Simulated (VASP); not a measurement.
# K: formation energy of a vacancy on the K site, part 2 of 3

Wanted: what a vacancy on the K site costs in K and how the lattice relaxes round it.

VASP 6.6.1; PBEsol; plane waves and PAW (K_pv).

Still holding for the runs below: The k-mesh is coarse for a metal.

So far. Step 2 (The host at zero pressure): The start already met the threshold, so nothing moved.

### 3. The perfect supercell

System of this step: K. The cell holds 54 atoms: 54 K. Cell: a = 15.690 Å, b = 15.690 Å, c = 15.690 Å, α = 90.0°, β = 90.0°, γ = 90.0°. It derives from K.

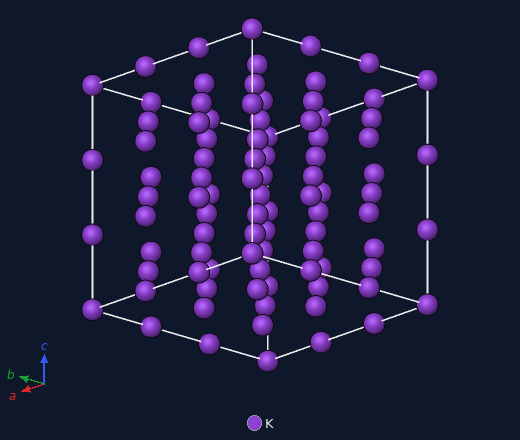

The cell of this step (potassium purple). Some periodic images of atoms are drawn too.

The same cell, mesh and cutoff without the defect give the energy to subtract and, in a gapped host, the band edges to count from, so that most errors cancel.

INCAR

```
SYSTEM = K
PREC = Normal
ENCUT = 300
EDIFF = 1E-05
NELM = 120
ISMEAR = 1
SIGMA = 0.2
LREAL = Auto
ALGO = Fast
GGA = PS
NBANDS = 232
LORBIT = 11
LWAVE = .FALSE.
LCHARG = .FALSE.
KPAR = 4
NCORE = 2
```

POSCAR

```
K
1.0
   15.6900000000      0.0000000000      0.0000000000
    0.0000000000     15.6900000000      0.0000000000
    0.0000000000      0.0000000000     15.6900000000
K
54
Direct
    0.0000000000      0.0000000000      0.0000000000
    0.3333333333      0.0000000000      0.0000000000
    0.6666666667      0.0000000000      0.0000000000
    0.0000000000      0.3333333333      0.0000000000
    0.0000000000      0.0000000000      0.3333333333
    0.1666666667      0.1666666667      0.1666666667
    0.3333333333      0.3333333333      0.0000000000
    0.3333333333      0.0000000000      0.3333333333
    0.5000000000      0.1666666667      0.1666666667
    0.6666666667      0.3333333333      0.0000000000
    0.6666666667      0.0000000000      0.3333333333
    0.8333333333      0.1666666667      0.1666666667
    0.0000000000      0.6666666667      0.0000000000
    0.0000000000      0.3333333333      0.3333333333
    0.1666666667      0.5000000000      0.1666666667
    0.3333333333      0.6666666667      0.0000000000
    0.0000000000      0.0000000000      0.6666666667
    0.1666666667      0.1666666667      0.5000000000
    0.3333333333      0.3333333333      0.3333333333
    0.5000000000      0.5000000000      0.1666666667
    0.6666666667      0.6666666667      0.0000000000
    0.3333333333      0.0000000000      0.6666666667
    0.5000000000      0.1666666667      0.5000000000
    0.6666666667      0.3333333333      0.3333333333
    0.8333333333      0.5000000000      0.1666666667
    0.6666666667      0.0000000000      0.6666666667
    0.8333333333      0.1666666667      0.5000000000
    0.0000000000      0.6666666667      0.3333333333
    0.1666666667      0.8333333333      0.1666666667
    0.0000000000      0.3333333333      0.6666666667
    0.1666666667      0.5000000000      0.5000000000
    0.3333333333      0.6666666667      0.3333333333
    0.5000000000      0.8333333333      0.1666666667
    0.1666666667      0.1666666667      0.8333333333
    0.3333333333      0.3333333333      0.6666666667
    0.5000000000      0.5000000000      0.5000000000
    0.6666666667      0.6666666667      0.3333333333
    0.8333333333      0.8333333333      0.1666666667
    0.5000000000      0.1666666667      0.8333333333
    0.6666666667      0.3333333333      0.6666666667
    0.8333333333      0.5000000000      0.5000000000
    0.8333333333      0.1666666667      0.8333333333
    0.0000000000      0.6666666667      0.6666666667
    0.1666666667      0.8333333333      0.5000000000
    0.1666666667      0.5000000000      0.8333333333
    0.3333333333      0.6666666667      0.6666666667
    0.5000000000      0.8333333333      0.5000000000
    0.5000000000      0.5000000000      0.8333333333
    0.6666666667      0.6666666667      0.6666666667
    0.8333333333      0.8333333333      0.5000000000
    0.8333333333      0.5000000000      0.8333333333
    0.1666666667      0.8333333333      0.8333333333
    0.5000000000      0.8333333333      0.8333333333
    0.8333333333      0.8333333333      0.8333333333
```

KPOINTS

```
Automatic mesh
0
Monkhorst-Pack
3 3 3
0 0 0
```

The projector-augmented-wave data sets are K_pv (PBE family, release 64).

Run with:

```sh
mpirun -np 8 vasp_std
```

What it wrote:

```text
[banner, memory and clock lines left out]
running    8 mpi-ranks, on    1 nodes
 distrk:  each k-point on    2 cores,    4 groups
 distr:  one band on    2 cores,    1 groups

 POSCAR found type information on POSCAR K
 POSCAR found :  1 types and      54 ions
 [... a notice as in an earlier step ...]

 LDA part: xc-table for (Slater+PW92), standard interpolation
 POSCAR, INCAR and KPOINTS ok, starting setup
 FFT: planning ... GRIDC
 FFT: planning ... GRID_SOFT
 FFT: planning ... GRID
 WAVECAR not read
 entering main loop
       N       E                     dE             d eps       ncg     rms          rms(c)
DAV:   1     0.114689643200E+04    0.11469E+04   -0.12392E+05  2416   0.842E+02
DAV:   2    -0.120006141066E+02   -0.11589E+04   -0.11277E+04  2112   0.210E+02
DAV:   3    -0.581313848128E+02   -0.46131E+02   -0.43981E+02  2192   0.290E+01
DAV:   4    -0.600304753931E+02   -0.18991E+01   -0.18755E+01  2096   0.444E+00
DAV:   5    -0.601552335545E+02   -0.12476E+00   -0.12465E+00  2232   0.829E-01    0.950E+00
RMM:   6    -0.600992228352E+02    0.56011E-01   -0.11233E-01  2206   0.642E-01    0.593E+00
RMM:   7    -0.600994058725E+02   -0.18304E-03   -0.28232E-01  2148   0.108E+00    0.394E-01
RMM:   8    -0.600995462783E+02   -0.14041E-03   -0.18067E-02  2110   0.252E-01    0.777E-02
RMM:   9    -0.600996816590E+02   -0.13538E-03   -0.21275E-03  2238   0.109E-01    0.280E-02
RMM:  10    -0.600997630516E+02   -0.81393E-04   -0.51225E-04  2288   0.504E-02    0.148E-02
RMM:  11    -0.600997480533E+02    0.14998E-04   -0.11297E-04  2318   0.214E-02    0.422E-03
RMM:  12    -0.600997526105E+02   -0.45572E-05   -0.13375E-05  1411   0.871E-03
   1 F= -.60099753E+02 E0= -.60125592E+02  d E =0.775177E-01
```

The job ended after 1.9 min (8 MPI ranks of Intel Xeon 6975P-C (Granite Rapids), shared host; peak memory 6.3 GiB).

Parts of OUTCAR (step 3):

```text
  LATTYP: Found a simple cubic cell.
 ALAT       =    15.6900000000

The static configuration has the point symmetry O_h .

 Found      4 irreducible k-points:

   k-points           NKPTS =      4   k-points in BZ     NKDIM =      4   number of bands    NBANDS=    232

   dimension x,y,z NGX =    70 NGY =   70 NGZ =   70
   dimension x,y,z NGXF=   140 NGYF=  140 NGZF=  140

   ENCUT  =  300.0 eV  22.05 Ry    4.70 a.u.  22.16 22.16 22.16*2*pi/ulx,y,z

   NELECT =     378.0000    total number of electrons

 E-fermi :  -1.2081

 k-point     1 :       0.0000    0.0000    0.0000
  band No.  band energies     occupation
    ...
    185      -1.4581      2.07073
    186      -1.4581      2.07073
    187      -1.4581      2.07073
    188      -1.4581      2.07073
    189      -1.4581      2.07073
    190      -0.9149     -0.05830
    191      -0.9149     -0.05829
    192      -0.9149     -0.05829
    193      -0.9149     -0.05829
    194      -0.9149     -0.05829
    ...

 k-point     2 :       0.3333    0.0000    0.0000
  band No.  band energies     occupation
    ...
    182      -1.6028      2.01740
    183      -1.6028      2.01740
    184      -1.6028      2.01740
    185      -1.6028      2.01740
    186      -1.5973      2.01895
    187      -1.0309     -0.01766
    188      -1.0309     -0.01766
    189      -1.0309     -0.01766
    190      -1.0309     -0.01768
    191      -1.0120     -0.04589
    ...

  Total       -0.9907996     -0.9907996     -0.9907996     -0.0000000     -0.0000000      0.0000000
  in kB       -0.4109865     -0.4109865     -0.4109865     -0.0000000     -0.0000000      0.0000000
  external PRESSURE =      -0.4109865 kB  Pullay stress =       0.0000000 kB

  energy-cutoff  :      300.00
  volume of cell :     3862.50
      direct lattice vectors                 reciprocal lattice vectors
    15.690000000  0.000000000  0.000000000     0.063734863  0.000000000  0.000000000
     0.000000000 15.690000000  0.000000000     0.000000000  0.063734863  0.000000000
     0.000000000  0.000000000 15.690000000     0.000000000  0.000000000  0.063734863

 POSITION                                       TOTAL-FORCE (eV/Angst)
 -----------------------------------------------------------------------------------
      0.00000      0.00000      0.00000         0.000000      0.000000     -0.000000
      5.23000      0.00000      0.00000        -0.000000      0.000000      0.000000
     10.46000      0.00000      0.00000        -0.000000     -0.000000      0.000000
      0.00000      5.23000      0.00000         0.000000     -0.000000      0.000000
      0.00000      0.00000      5.23000        -0.000000     -0.000000      0.000000
      2.61500      2.61500      2.61500        -0.000000      0.000000      0.000000
      5.23000      5.23000      0.00000         0.000000     -0.000000      0.000000
      5.23000      0.00000      5.23000         0.000000     -0.000000     -0.000000
      7.84500      2.61500      2.61500        -0.000000      0.000000      0.000000
     10.46000      5.23000      0.00000         0.000000     -0.000000     -0.000000
     10.46000      0.00000      5.23000        -0.000000     -0.000000      0.000000
     13.07500      2.61500      2.61500         0.000000     -0.000000     -0.000000
      0.00000     10.46000      0.00000         0.000000     -0.000000      0.000000
      0.00000      5.23000      5.23000        -0.000000      0.000000     -0.000000
      2.61500      7.84500      2.61500        -0.000000     -0.000000     -0.000000
      5.23000     10.46000      0.00000         0.000000     -0.000000      0.000000
      0.00000      0.00000     10.46000        -0.000000      0.000000      0.000000
      2.61500      2.61500      7.84500        -0.000000     -0.000000      0.000000
      5.23000      5.23000      5.23000         0.000000     -0.000000     -0.000000
      7.84500      7.84500      2.61500        -0.000000     -0.000000      0.000000
     10.46000     10.46000      0.00000         0.000000      0.000000     -0.000000
      5.23000      0.00000     10.46000         0.000000      0.000000      0.000000
      7.84500      2.61500      7.84500        -0.000000      0.000000      0.000000
     10.46000      5.23000      5.23000        -0.000000      0.000000      0.000000
     13.07500      7.84500      2.61500         0.000000      0.000000     -0.000000
     10.46000      0.00000     10.46000        -0.000000      0.000000     -0.000000
     13.07500      2.61500      7.84500         0.000000     -0.000000      0.000000
      0.00000     10.46000      5.23000         0.000000     -0.000000     -0.000000
      2.61500     13.07500      2.61500         0.000000      0.000000     -0.000000
      0.00000      5.23000     10.46000        -0.000000      0.000000      0.000000
      2.61500      7.84500      7.84500        -0.000000      0.000000     -0.000000
      5.23000     10.46000      5.23000        -0.000000      0.000000     -0.000000
      7.84500     13.07500      2.61500        -0.000000      0.000000     -0.000000
      2.61500      2.61500     13.07500        -0.000000      0.000000     -0.000000
      5.23000      5.23000     10.46000        -0.000000     -0.000000     -0.000000
      7.84500      7.84500      7.84500        -0.000000     -0.000000      0.000000
     10.46000     10.46000      5.23000        -0.000000     -0.000000     -0.000000
     13.07500     13.07500      2.61500        -0.000000     -0.000000     -0.000000
[...]
-----------------------------------------------------------------------------------
    total drift:                                0.000000      0.000000     -0.000000

  FREE ENERGIE OF THE ION-ELECTRON SYSTEM (eV)
  ---------------------------------------------------
  free  energy   TOTEN  =       -60.0997526105 eV

  energy  without entropy=      -60.1772703583  energy(sigma->0) =      -60.12559186

 total charge
# of ion       s       p       d       tot
------------------------------------------
    1        0.151   6.014   0.012   6.177
    2        0.151   6.014   0.012   6.177
    3        0.151   6.014   0.012   6.177
    4        0.151   6.014   0.012   6.177
    5        0.151   6.014   0.012   6.177
    6        0.151   6.014   0.012   6.177
    7        0.151   6.014   0.012   6.177
    8        0.151   6.014   0.012   6.177
    9        0.151   6.014   0.012   6.177
   10        0.151   6.014   0.012   6.177
   11        0.151   6.014   0.012   6.177
   12        0.151   6.014   0.012   6.177
   13        0.151   6.014   0.012   6.177
   14        0.151   6.014   0.012   6.177
   15        0.151   6.014   0.012   6.177
   16        0.151   6.014   0.012   6.177
   17        0.151   6.014   0.012   6.177
   18        0.151   6.014   0.012   6.177
   19        0.151   6.014   0.012   6.177
   20        0.151   6.014   0.012   6.177
   21        0.151   6.014   0.012   6.177
   22        0.151   6.014   0.012   6.177
   23        0.151   6.014   0.012   6.177
   24        0.151   6.014   0.012   6.177
   25        0.151   6.014   0.012   6.177
   26        0.151   6.014   0.012   6.177
   27        0.151   6.014   0.012   6.177
   28        0.151   6.014   0.012   6.177
   29        0.151   6.014   0.012   6.177
   30        0.151   6.014   0.012   6.177
   31        0.151   6.014   0.012   6.177
   32        0.151   6.014   0.012   6.177
   33        0.151   6.014   0.012   6.177
   34        0.151   6.014   0.012   6.177
   35        0.151   6.014   0.012   6.177
   36        0.151   6.014   0.012   6.177
   37        0.151   6.014   0.012   6.177
[...]
--------------------------------------------------
tot          8.153 324.778   0.621 333.552

[... 1 part as in an earlier step ...]

[... 5 further parts left out ...]
```

Numbers from this step:

| Quantity | Value |
| --- | --- |
| electronic cycles | 12 |
| electrons | 378 |
| free energy (TOTEN) | -60.0998 eV |
| energy at zero smearing | -60.1256 eV |
| Fermi energy | -1.208 eV |

The host is treated as a metal, as its relaxation found a gap under 0.3 eV or none, and only the neutral defect is run.

[end of part 2 of 3]

[Lines on the potential files, build, host, timing and source positions are cut from VASP's logs without a mark.]

[Logs are printed without paths, hosts, clocks, repeated set-up lines and the standing remarks that a program may print on its own settings, such as how far it seeks lower states.]

[Hosts, paths, dates, database ids (printed as entryN), source tags and the programs' standing remarks are cut or masked in the printed files.]

[Runs that stopped without an error message from VASP are left out.]

[In band tables of VASP the shares of atoms and orbitals are scaled to a sum of 1 inside the atoms' spheres.]
